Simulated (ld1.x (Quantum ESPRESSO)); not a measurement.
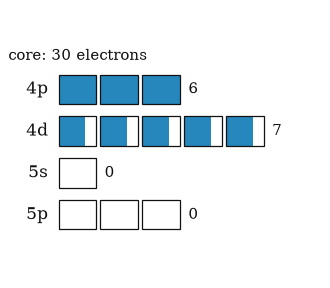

The valence shells of the reference configuration: a box for each of the 2l + 1 orbitals, shaded by the share of the shell that is filled, with the electron count at the right.

## Pseudopotential generation for Pd (part 1 of 2)

Palladium (Pd, Z = 46), core [Ar] 3d10 4s2, reference valence 4p6 4d7 5s0 5p0 (an ion of charge +3), valence charge 16. Computed at this level: TM potential, BP86, scalar-relativistic, made with ld1.x (Quantum ESPRESSO) 7.5.

Input:
```
 &input
   title='Pd', zed=46., rel=1, dft='BP', iswitch=3,
   config='[Kr] 4d7 5s0 5p0',
   nld=3, rlderiv=1.80, eminld=-9.0, emaxld=5.0, deld=0.04
 /
 &inputp
   pseudotype=2, tm=.true., lloc=-2, rcloc=1.25,
   nlcc=.true., new_core_ps=.true.,
   file_pseudopw='Pd.UPF', file_wfcaegen='ae.wfc', file_wfcncgen='nc.wfc', file_beta='beta', file_chi='chi'
 /
3
5S  1  0   0.00   0.00  1.65  1.65  0.0
4P  2  1   6.00   0.00  0.95  0.95  0.0
4D  3  2   7.00   0.00  1.35  1.35  0.0
 &test
   configts(1)='4p6 4d7 5s0 5p0'
 /
```

Input of the test run:
```
 &input
   title='Pd', zed=46., rel=1, dft='BP', iswitch=2,
   config='[Kr] 4d7 5s0 5p0'
 /
 &test
   file_pseudo='Pd.UPF', nconf=8,
   configts(1)='4p6 4d7 5s0 5p0',
   configts(2)='4p6 4d10 5s0 5p0',
   configts(3)='4p6 4d9 5s0 5p0',
   configts(4)='4p6 4d8 5s0 5p0',
   configts(5)='4p6 4d9 5s0 5p1',
   configts(6)='4p6 4d6 5s0 5p0',
   configts(7)='4p6 4d8 5s1 5p0',
   configts(8)='4p5 4d10 5s0 5p0'
 /
```

Hardware: 1 CPU thread, shared host.

Command:
```bash
ld1.x < Pd.in > Pd.out
```

Output:
```
     Program LD1 v.7.5
     --------------------------- All-electron run ----------------------------

     Pd
     scalar relativistic calculation

     atomic number is 46.00
     dft =BP   lsd =0 sic =0 latt =0  beta=0.20 tr2=1.0E-14
     Exchange-correlation= BP
                           (   1   1   1   1   0   0   0)
     mesh =1235 r(mesh) =  99.12271 a.u. xmin = -7.00 dx = 0.01250
     1 Ry =  13.60569312 eV, c = 137.03599908

     n l     nl                  e(Ry)          e(Ha)          e(eV)
     1 0     1S 1( 2.00)     -1779.6213      -889.8107    -24212.9817
     2 0     2S 1( 2.00)      -262.4632      -131.2316     -3570.9936
     2 1     2P 1( 6.00)      -235.6307      -117.8153     -3205.9184
     3 0     3S 1( 2.00)       -49.8331       -24.9165      -678.0135
     3 1     3P 1( 6.00)       -41.0145       -20.5072      -558.0303
     4 0     4S 1( 2.00)        -9.2729        -4.6365      -126.1647
     4 1     4P 1( 6.00)        -6.7262        -3.3631       -91.5148
     3 2     3D 1(10.00)       -27.0097       -13.5049      -367.4860
     4 2     4D 1( 7.00)        -3.0661        -1.5331       -41.7171
     5 0     5S 1( 0.00)        -2.2390        -1.1195       -30.4629
     5 1     5P 1( 0.00)        -1.6835        -0.8418       -22.9057

     final scf error:  3.2E-15 reached in  21 iterations

     Etot =  -10089.030879 Ry,   -5044.515440 Ha, -137268.258054 eV

     Ekin =   10465.307100 Ry,    5232.653550 Ha,  142387.756845 eV
     Encl =  -24248.847156 Ry,  -12124.423578 Ha, -329922.372989 eV
     Eh   =    3981.610169 Ry,    1990.805084 Ha,   54172.566091 eV
     Exc  =    -287.100993 Ry,    -143.550496 Ha,   -3906.208001 eV

     normalization and overlap integrals

     s(1S/1S) =  1.000000  <r> =   0.0319  <r2> =    0.0014  r(max) =   0.0207
     s(2S/2S) =  1.000000  <r> =   0.1383  <r2> =    0.0226  r(max) =   0.1175
     s(2P/2P) =  1.000000  <r> =   0.1206  <r2> =    0.0178  r(max) =   0.0938
     s(3S/3S) =  1.000000  <r> =   0.3793  <r2> =    0.1646  r(max) =   0.3401
     s(3P/3P) =  1.000000  <r> =   0.3787  <r2> =    0.1666  r(max) =   0.3358
     s(4S/4S) =  1.000000  <r> =   0.9376  <r2> =    0.9949  r(max) =   0.8469
     s(4P/4P) =  1.000000  <r> =   1.0236  <r2> =    1.1971  r(max) =   0.9015
     s(3D/3D) =  1.000000  <r> =   0.3576  <r2> =    0.1525  r(max) =   0.2819
     s(4D/4D) =  1.000000  <r> =   1.3042  <r2> =    2.0057  r(max) =   1.0606
     s(5S/5S) =  1.000000  <r> =   2.3696  <r2> =    6.2908  r(max) =   2.1358
     s(5P/5P) =  1.000000  <r> =   2.7727  <r2> =    8.6468  r(max) =   2.4815

     ------------------------ End of All-electron run ------------------------

     --------------------- Generating NC pseudopotential ---------------------

      Generating local potential from pseudized AE potential:
      Matching radius rcloc =   1.2500
      Enforcing V''(0)=0 (lloc=-2)

      Local pseudo, rcloc= 1.248 Estimated cut-off energy=    20.32 Ry

      Computing core charge for nlcc:

       r > 0.64 : true rho core
      Core charge pseudized with two Bessel functions
      Integrated core pseudo-charge :  16.36

      Wfc   5S  rcut= 1.643  Using Troullier-Martins method

      Wfc   4P  rcut= 0.948  Using Troullier-Martins method

      Wfc   4D  rcut= 1.345  Using Troullier-Martins method

     ------------------- End of pseudopotential generation -------------------

     --------------------------- All-electron run ----------------------------

     Pd
     scalar relativistic calculation

     atomic number is 46.00
     dft =BP   lsd =0 sic =0 latt =0  beta=0.20 tr2=1.0E-14
     Exchange-correlation= BP
                           (   1   1   1   1   0   0   0)
     mesh =1235 r(mesh) =  99.12271 a.u. xmin = -7.00 dx = 0.01250
     1 Ry =  13.60569312 eV, c = 137.03599908

     n l     nl                  e(Ry)          e(Ha)          e(eV)
     1 0     1S 1( 2.00)     -1779.6213      -889.8107    -24212.9817
     2 0     2S 1( 2.00)      -262.4632      -131.2316     -3570.9936
     2 1     2P 1( 6.00)      -235.6307      -117.8153     -3205.9184
     3 0     3S 1( 2.00)       -49.8331       -24.9165      -678.0135
     3 1     3P 1( 6.00)       -41.0145       -20.5072      -558.0303
     4 0     4S 1( 2.00)        -9.2729        -4.6365      -126.1647
     4 1     4P 1( 6.00)        -6.7262        -3.3631       -91.5148
     3 2     3D 1(10.00)       -27.0097       -13.5049      -367.4860
     4 2     4D 1( 7.00)        -3.0661        -1.5331       -41.7171
     5 0     5S 1( 0.00)        -2.2390        -1.1195       -30.4629
     5 1     5P 1( 0.00)        -1.6835        -0.8418       -22.9057

     final scf error:  3.2E-15 reached in  21 iterations

     Etot =  -10089.030879 Ry,   -5044.515440 Ha, -137268.258054 eV

     Ekin =   10465.307100 Ry,    5232.653550 Ha,  142387.756845 eV
     Encl =  -24248.847156 Ry,  -12124.423578 Ha, -329922.372989 eV
     Eh   =    3981.610169 Ry,    1990.805084 Ha,   54172.566091 eV
     Exc  =    -287.100993 Ry,    -143.550496 Ha,   -3906.208001 eV

     normalization and overlap integrals

     s(1S/1S) =  1.000000  <r> =   0.0319  <r2> =    0.0014  r(max) =   0.0207
     s(2S/2S) =  1.000000  <r> =   0.1383  <r2> =    0.0226  r(max) =   0.1175
     s(2P/2P) =  1.000000  <r> =   0.1206  <r2> =    0.0178  r(max) =   0.0938
     s(3S/3S) =  1.000000  <r> =   0.3793  <r2> =    0.1646  r(max) =   0.3401
     s(3P/3P) =  1.000000  <r> =   0.3787  <r2> =    0.1666  r(max) =   0.3358
     s(4S/4S) =  1.000000  <r> =   0.9376  <r2> =    0.9949  r(max) =   0.8469
     s(4P/4P) =  1.000000  <r> =   1.0236  <r2> =    1.1971  r(max) =   0.9015
     s(3D/3D) =  1.000000  <r> =   0.3576  <r2> =    0.1525  r(max) =   0.2819
     s(4D/4D) =  1.000000  <r> =   1.3042  <r2> =    2.0057  r(max) =   1.0606
     s(5S/5S) =  1.000000  <r> =   2.3696  <r2> =    6.2908  r(max) =   2.1358
     s(5P/5P) =  1.000000  <r> =   2.7727  <r2> =    8.6468  r(max) =   2.4815

     ------------------------ End of All-electron run ------------------------

     Computing logarithmic derivative in   1.80422

       Warning: n=3, l=1 expected 1 nodes, found 2
       Setting wfc to zero for this iteration
       (This warning will only be printed once per wavefunction)

     Computing logarithmic derivative in   1.80422
     Computing the partial wave expansion
     R is outside the sphere for l=    0 j= 0.00
     R is outside the sphere for l=    1 j= 0.00
     R is outside the sphere for l=    2 j= 0.00

     ---------------------- Testing the pseudopotential ----------------------

     Pd
     scalar relativistic calculation

     atomic number is 46.00   valence charge is 16.00
     dft =BP   lsd =0 sic =0 latt =0  beta=0.20 tr2=1.0E-14
     mesh =1235 r(mesh) =  99.12271 xmin = -7.00 dx = 0.01250

     n l     nl             e AE (Ry)        e PS (Ry)    De AE-PS (Ry)
     2 1     4P   1( 6.00)       -6.72621       -6.72631        0.00009
     3 2     4D   1( 7.00)       -3.06615       -3.06616        0.00001
     1 0     5S   1( 0.00)       -2.23898       -2.23897       -0.00001
     3 1     5P   1( 0.00)       -1.68354       -1.68354        0.00000

     eps = 2.0E-15  iter = 11

     Etot =  -10089.030879 Ry,   -5044.515440 Ha, -137268.258054 eV
     Etotps =  -251.017579 Ry,    -125.508789 Ha,   -3415.268146 eV

     Ekin =      81.957533 Ry,      40.978767 Ha,    1115.089048 eV
     Encl =    -368.762880 Ry,    -184.381440 Ha,   -5017.274583 eV
     Ehrt =     129.261411 Ry,      64.630706 Ha,    1758.691095 eV
     Ecxc =     -86.940816 Ry,     -43.470408 Ha,   -1182.890056 eV
     (Ecc =     -64.100737 Ry,     -32.050369 Ha,    -872.134962 eV)
     Epseu=      -6.532828 Ry,      -3.266414 Ha,     -88.883651 eV

     ---------------------- End of pseudopotential test ----------------------
```

Output of the test run (extracts):
```
     ---------------------- Testing the pseudopotential ----------------------

     Pd
     scalar relativistic calculation

     atomic number is 46.00   valence charge is 16.00
     dft =BP   lsd =0 sic =0 latt =0  beta=0.20 tr2=1.0E-14
     mesh =1235 r(mesh) =  99.12271 xmin = -7.00 dx = 0.01250

     n l     nl             e AE (Ry)        e PS (Ry)    De AE-PS (Ry)
     2 1     4P   1( 6.00)       -6.72621       -6.72631        0.00009
     3 2     4D   1( 7.00)       -3.06615       -3.06616        0.00001
     1 0     5S   1( 0.00)       -2.23898       -2.23897       -0.00001
     3 1     5P   1( 0.00)       -1.68354       -1.68354        0.00000

     eps = 8.8E-15  iter =  8

     Etot =  -10089.030879 Ry,   -5044.515440 Ha, -137268.258054 eV
     Etotps =  -251.017578 Ry,    -125.508789 Ha,   -3415.268133 eV

     Ekin =      81.957527 Ry,      40.978764 Ha,    1115.088964 eV
     Encl =    -368.762897 Ry,    -184.381449 Ha,   -5017.274815 eV
     Ehrt =     129.261418 Ry,      64.630709 Ha,    1758.691187 eV
     Ecxc =     -86.940821 Ry,     -43.470410 Ha,   -1182.890129 eV
     (Ecc =     -64.100737 Ry,     -32.050369 Ha,    -872.134962 eV)
     Epseu=      -6.532805 Ry,      -3.266403 Ha,     -88.883340 eV

     ---------------------- End of pseudopotential test ----------------------

     ---------------------- Testing the pseudopotential ----------------------

     Pd
     scalar relativistic calculation

     atomic number is 46.00   valence charge is 16.00
     dft =BP   lsd =0 sic =0 latt =0  beta=0.20 tr2=1.0E-14
     mesh =1235 r(mesh) =  99.12271 xmin = -7.00 dx = 0.01250

     n l     nl             e AE (Ry)        e PS (Ry)    De AE-PS (Ry)
     2 1     4P   1( 6.00)       -3.77312       -4.66789        0.89478  !
     3 2     4D   1(10.00)       -0.30756       -0.01993       -0.28763  !
     1 0     5S   1( 0.00)       -0.25379       -0.25379        0.00000
     3 1     5P   1( 0.00)       -0.02239       -0.02239        0.00000

     eps = 1.9E-15  iter = 64

     Etot =  -10093.780115 Ry,   -5046.890057 Ha, -137332.874689 eV
     Etotps =   -92.307360 Ry,     -46.153680 Ha,   -1255.905619 eV
     dEtot_ae =      -4.749235 Ry
     dEtot_ps =     158.710217 Ry,   Delta E=    -163.459452 Ry

     Ekin =     -28.206623 Ry,     -14.103311 Ha,    -383.770656 eV
     Encl =       0.000000 Ry,       0.000000 Ha,       0.000000 eV
     Ehrt =       0.000000 Ry,       0.000000 Ha,       0.000000 eV
     Ecxc =     -64.100737 Ry,     -32.050369 Ha,    -872.134962 eV
     (Ecc =     -64.100737 Ry,     -32.050369 Ha,    -872.134962 eV)

     ---------------------- End of pseudopotential test ----------------------

     ---------------------- Testing the pseudopotential ----------------------

     Pd
     scalar relativistic calculation

     atomic number is 46.00   valence charge is 16.00
     dft =BP   lsd =0 sic =0 latt =0  beta=0.20 tr2=1.0E-14
     mesh =1235 r(mesh) =  99.12271 xmin = -7.00 dx = 0.01250

     n l     nl             e AE (Ry)        e PS (Ry)    De AE-PS (Ry)
     2 1     4P   1( 6.00)       -4.59948       -4.65826        0.05878  !
     3 2     4D   1( 9.00)       -1.08282       -0.32393       -0.75889  !
     1 0     5S   1( 0.00)       -0.81679       -0.81679        0.00000
     3 1     5P   1( 0.00)       -0.45327       -0.45327        0.00000

     eps = 3.5E-17  iter = 87

     Etot =  -10093.100677 Ry,   -5046.550339 Ha, -137323.630471 eV
     Etotps =   -94.965674 Ry,     -47.482837 Ha,   -1292.073816 eV
     dEtot_ae =      -4.069798 Ry
     dEtot_ps =     156.051904 Ry,   Delta E=    -160.121702 Ry

     Ekin =     -30.864936 Ry,     -15.432468 Ha,    -419.938854 eV
     Encl =       0.000000 Ry,       0.000000 Ha,       0.000000 eV
     Ehrt =       0.000000 Ry,       0.000000 Ha,       0.000000 eV
     Ecxc =     -64.100737 Ry,     -32.050369 Ha,    -872.134962 eV
     (Ecc =     -64.100737 Ry,     -32.050369 Ha,    -872.134962 eV)

     ---------------------- End of pseudopotential test ----------------------

     ---------------------- Testing the pseudopotential ----------------------

     Pd
     scalar relativistic calculation

     atomic number is 46.00   valence charge is 16.00
     dft =BP   lsd =0 sic =0 latt =0  beta=0.20 tr2=1.0E-14
     mesh =1235 r(mesh) =  99.12271 xmin = -7.00 dx = 0.01250

     n l     nl             e AE (Ry)        e PS (Ry)    De AE-PS (Ry)
     2 1     4P   1( 6.00)       -5.59946       -6.16911        0.56965  !
     3 2     4D   1( 8.00)       -2.01547       -0.23009       -1.78537  !
     1 0     5S   1( 0.00)       -1.48704       -1.48704        0.00000
     3 1     5P   1( 0.00)       -1.02157       -1.02157        0.00000

     eps = 6.4E-15  iter =157

     Etot =  -10091.562662 Ry,   -5045.781331 Ha, -137302.704716 eV
     Etotps =  -102.956173 Ry,     -51.478087 Ha,   -1400.790097 eV
     dEtot_ae =      -2.531783 Ry
     dEtot_ps =     148.061405 Ry,   Delta E=    -150.593188 Ry

     Ekin =     -38.855436 Ry,     -19.427718 Ha,    -528.655134 eV
     Encl =       0.000000 Ry,       0.000000 Ha,       0.000000 eV
     Ehrt =       0.000000 Ry,       0.000000 Ha,       0.000000 eV
     Ecxc =     -64.100737 Ry,     -32.050369 Ha,    -872.134962 eV
     (Ecc =     -64.100737 Ry,     -32.050369 Ha,    -872.134962 eV)

     ---------------------- End of pseudopotential test ----------------------
```

(Continued in part 2.) Outcome of the run: generated, with a ghost state; ld1.x warns of wrong node counts.

The calculation behind this took 3.3 s of wall time on one thread (processor not recorded).
